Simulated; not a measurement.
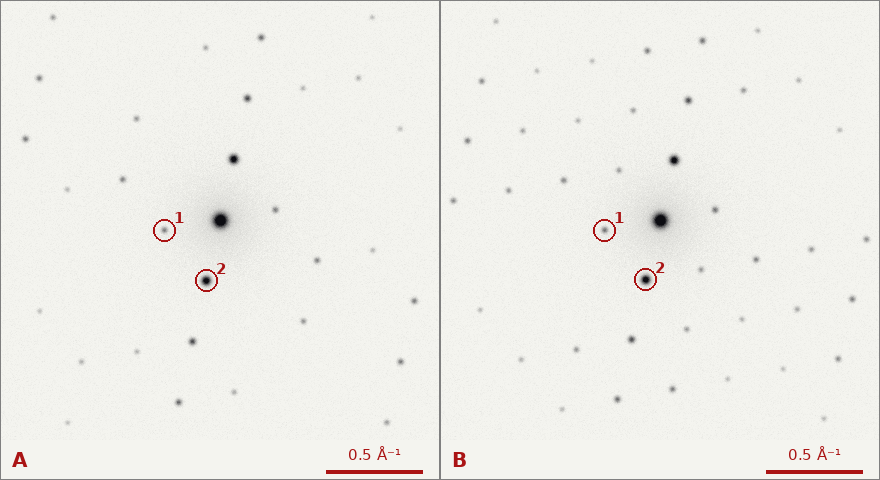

Kinematic electron diffraction patterns (120 kV, B = 0.5 Å², same scale) along [011] of the run's own cell, for the start and the end of one relaxation of Sr2CrClO2 with DFT, PAW plane waves, pbe+U, spin-orbit. k mesh 5×5×5. The start is a generated model structure, and the relaxation ends in the nearest stationary point of its symmetry, not necessarily the ground state. Spot 1 is -1 0 0 and spot 2 is -1 -1 1 in both.

Start structure:

```
Sr Cr Cl O
1.0
     1.97798    3.42597    0.00000
    -1.97798    3.42597    0.00000
    -1.97798    1.14199    9.34412
Sr Cr Cl O
2 1 1 2
Direct
  0.74670 0.50660 0.24010
  0.25330 0.49340 0.75990
  0.50000 0.00000 0.50000
  0.00000 0.00000 0.00000
  0.43600 0.12800 0.30800
  0.56400 0.87200 0.69200
```

> Which pattern belongs to the start structure, and which to the relaxed one?

A is the start: its cell gives d(1) = 3.401 Å, d(2) = 3.078 Å and an angle of 66.9°. B is the relaxed structure, with d(1) = 3.418 Å (+0.5 %), d(2) = 3.123 Å (+1.5 %) and 66.3°.

> Name reflections whose intensity changes strongly on relaxation.

0 1 -1, 1 2 -2 come into sight.

> Summarise the relaxation behind the change.

The volume changed by +7.0 % to 22.59 Å³ an atom; with the mean shift removed, the atoms moved by up to 0.20 Å relative to the cell; the space group stayed R-3m (No. 166); the free energy fell by 150 meV an atom. Relaxed cell: a = 3.974 Å, b = 3.974 Å, c = 10.175 Å, α = 78.74°, β = 90.00°, γ = 60.00°.

The run behind this (6 atoms in its input) needed 56 min of wall time on 2 threads (processor not recorded). Launch command: `dft run input.yaml --threads 2 --pin off --max-ram 2560MiB --backend cpu --events-out ev --progress --plain --runs-dir out`. The program was a development build.
